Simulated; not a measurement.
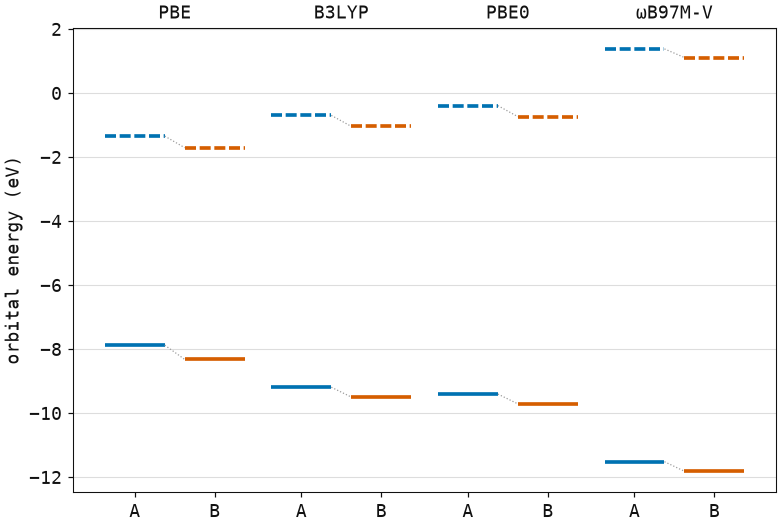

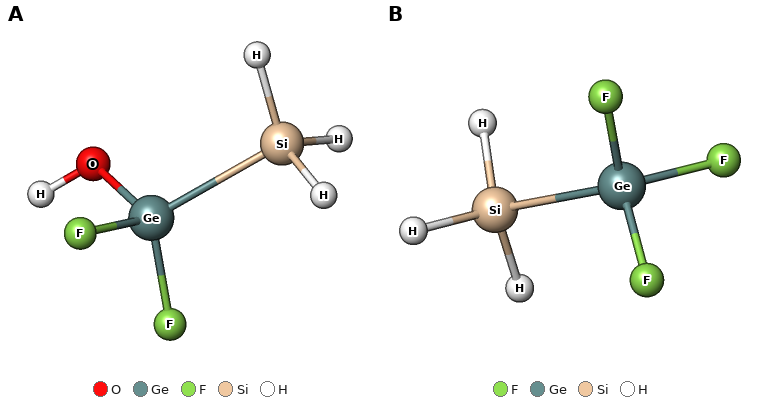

One change: A, GeSiH₄OF₂ (SMILES [OH][Ge]([F])([F])[SiH3]), becomes B, GeSiH₃F₃ (SMILES [F][Ge]([F])([F])[SiH3]). OH on Ge is replaced by F. HOMO (solid) and LUMO (dashed) computed in def2-TZVPP at PBE0-D4/def2-TZVP geometries, both minima by their frequencies, gas phase. Empty levels above zero depend strongly on the basis.

> What does the change do to HOMO and LUMO?

PBE: the HOMO falls by 0.45 eV, the LUMO falls by 0.36 eV, and the separation goes from 6.53 to 6.61 eV. B3LYP: the HOMO falls by 0.31 eV, the LUMO falls by 0.34 eV, and the separation goes from 8.49 to 8.46 eV. PBE0: the HOMO falls by 0.31 eV, the LUMO falls by 0.35 eV, and the separation goes from 9.01 to 8.97 eV. ωB97M-V: the HOMO falls by 0.30 eV, the LUMO falls by 0.27 eV, and the separation goes from 12.90 to 12.93 eV.

> Do the functionals agree on the effect?

They agree on the direction for both levels; the HOMO shift lies between −0.45 and −0.30 eV and the LUMO shift between −0.36 and −0.27 eV, while the separations themselves differ by up to 6.4 eV between functionals.
